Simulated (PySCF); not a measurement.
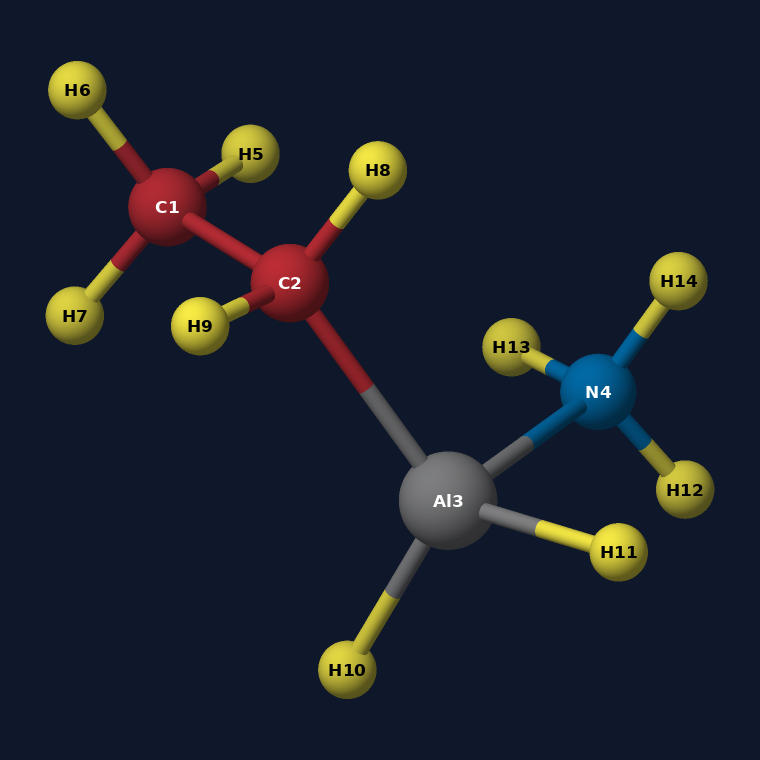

The geometry was computed by an optimisation with PBE0-D3(BJ)/def2-SVP. No frequency run is at hand to confirm it as a minimum. Method: delta-SCF UKS HF, pcX-2 on the ionised atom, pcseg-1 elsewhere, spin-free X2C (PySCF 2.14.0).

Give the core-electron binding energies (to vacuum; p and d levels without spin–orbit splitting) of C1 1s, C2 1s, Al3 1s, Al3 2p, N4 1s.

```tsv
atom	level	binding energy (eV)
C1	1s	290.1
C2	1s	288.7
Al3	1s	1565.6
Al3	2p	78.1
N4	1s	407.5
```

The PySCF run behind this (14 atoms in its input) took 13 s of wall time on one thread of Arm Neoverse V2, with a peak memory of 0.56 GiB. The host was shared, so the time is rough.
